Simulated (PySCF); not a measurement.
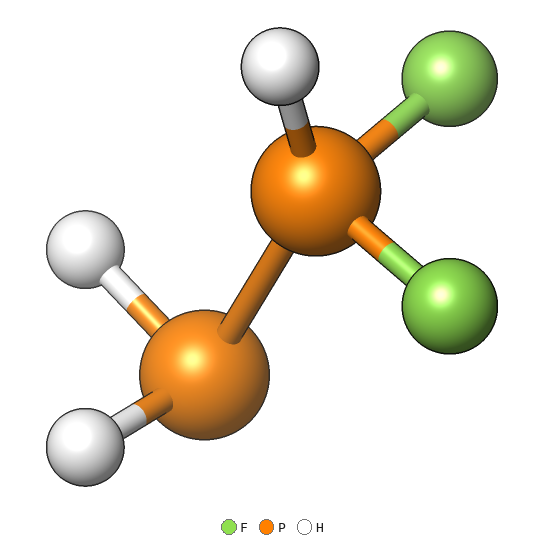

The species has charge +1 and is a spin singlet. Computed geometry: GFN2-xTB optimisation. No frequency run is at hand to confirm it as a minimum. Properties computed with PBE0/def2-SVPD, gas phase (PySCF 2.14.0). Excitations: vertical, linear response.

Computed properties:

The species is F₂H₃P₂⁺ (`F[PH+](F)P`).
- HOMO energy (Kohn–Sham orbital): −14.85 eV
- LUMO energy (Kohn–Sham orbital): −8.25 eV
- HOMO–LUMO gap: 6.60 eV
- mean static polarisability: 47.0 bohr³
- lowest vertical singlet excitation: 5.68 eV
- its oscillator strength: 0.132
- brightest of the 6 lowest singlets: 7.43 eV
- its oscillator strength: 0.17

The geometry is semi-empirical. Around P such bond lengths and angles can be off by a tenth of an ångström or more and by several degrees, and values that hang on the shape move with them.

Run time: the TDDFT PBE0/def2-SVPD run behind this (7 atoms in its input) took 20 s of wall time on one thread (processor not recorded).
